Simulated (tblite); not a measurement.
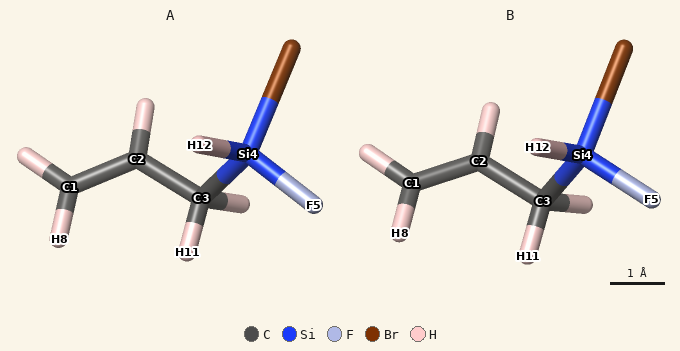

Two geometries of C$_{3}$H$_{6}$BrFSi, drawn at one scale. One is the start of a relaxation, the other its converged end. Style: stick. Shown from a free direction.

The calculation used GFN2-xTB geometry optimisation, gas phase in tblite 0.8.0. 

**Which one is relaxed?**

Structure B is the relaxed one. After 68 geometry steps the energy has fallen by 2.40 kcal/mol. An H atom moves most after the best rigid fit: 0.18 Å. Largest moves by element: H 0.18 Å, Br 0.15 Å, F 0.11 Å, Si 0.11 Å, C 0.10 Å. Some distances before and after: H–Si 1.484 → 1.444 Å, C–C 1.353 → 1.320 Å, C–C 1.507 → 1.494 Å, F–Si 1.619 → 1.606 Å. Among the angles between lasting bonds that change: C–Si–H 111.6° → 117.5°, F–Si–Br 108.8° → 105.0°, C–C–Si 115.2° → 111.6°.

Timing: the GFN2-xTB geometry optimisation behind this (12 atoms in its input) took 0.66 s of wall time on one thread of Arm Neoverse N1, with a peak memory of 0.18 GiB. The host was shared, so the time is rough.
